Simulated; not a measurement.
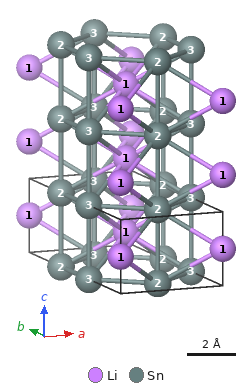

This is the input geometry for a relaxation of a crystal of LiSn2 (a generated structure, set up in Cmmm). The picture is a ball-and-stick view of the conventional cell (2 times the calculation's cell), repeated 1 × 1 × 3 with one cell outlined, seen slightly off an axis. Lengths and directions refer to the drawn axes.

All numbers below come from DFT PBE, scalar-relativistic, plane waves, PAW.

Input
```yaml
crystal:
  lattice:
    - [2.3216942, -5.0282073, 0.0]
    - [2.3216942, 5.0282073, 0.0]
    - [0.0, 0.0, 3.1618692]
  atoms:
    - { symbol: Li, position: [0.0, 0.0, 0.5] }
    - { symbol: Sn, position: [0.346907, 0.653093, 0.0] }
    - { symbol: Sn, position: [0.653093, 0.346907, 0.0] }
basis:
  ecutwfc: 420
kpoints:
  mp_grid: { grid: [12, 12, 14] }
hamiltonian:
  xc: pbe
scf:
  occupations: { method: fermi_dirac, width: 0.15 }
output:
  forces: true
  stress: true
  eigenvalues: true
relax:
  adjacent_minimum: "off"
  f_tol: 0.001
  max_steps: 60
  cell: { stress_tol: 0.01 }
```

Launched with:
```bash
dft run input.yaml --threads 1 --pin off --max-ram 3072MiB --backend cpu --events-out ev --progress --plain --runs-dir out
```

Where does the relaxation end?

The largest moves relative to the cell, 0.011 Å, are those of Sn2 and Sn3. Sn3 goes along +b. Li stays in place. Cell: a 4.643 → 4.580 Å (−1.4 %), b 10.056 → 10.186 Å (+1.3 %), c 3.162 → 3.163 Å (0.0 %). Volume −0.1 %. Among the contacts that change: Li1–Sn2 3.203 → 3.184 Å, Sn2–Sn3 3.079 → 3.096 Å, Sn2–Sn3 (another image) 3.031 → 3.038 Å. The space group stays Cmmm (No. 65). After 5 accepted moves (6 points after the start) the energy has fallen by 0.2 meV per atom. Largest force component: 0.011 eV/Å at the start, 0.00047 eV/Å at the end. Pressure: 0.09 GPa at the start and 0.00 GPa at the end. At 1 point the geometry stayed and the basis and grid were re-selected for the new cell (energy shift of less than 0.05 meV per atom at most each time).

Step by step:

```csv
step,"E − E(0), meV/atom","largest force component, eV/Å","pressure, GPa","volume, Å³/atom",note
0,0.00,0.0109,0.09,24.608,
1,-0.07,0.0040,-0.05,24.676,
2,-0.12,0.0053,-0.03,24.653,
3,-0.23,0.0043,0.02,24.579,
4,-0.23,0.0005,0.01,24.584,
5,-0.23,0.0005,0.00,24.589,
6,-0.23,0.0005,0.00,24.589,"same geometry, new basis"
```

Final geometry:

```
CELL_PARAMETERS angstrom
2.28983 -5.09287 0.00000
2.28983 5.09287 0.00000
0.00000 0.00000 3.16274
ATOMIC_POSITIONS crystal
Li 0.00000 0.00000 0.50000
Sn 0.34802 0.65198 0.00000
Sn 0.65198 0.34802 0.00000
```

The end point in the same view:

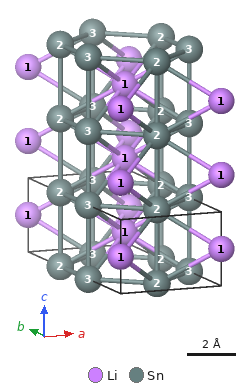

Time and hardware: a run of the PBE cell relaxation behind this (3 atoms in its input) took 3.4 min (wall time) on one thread of Arm Neoverse V2, with a peak memory of 0.68 GiB. The host was shared, so the time is rough. The program was a development build.
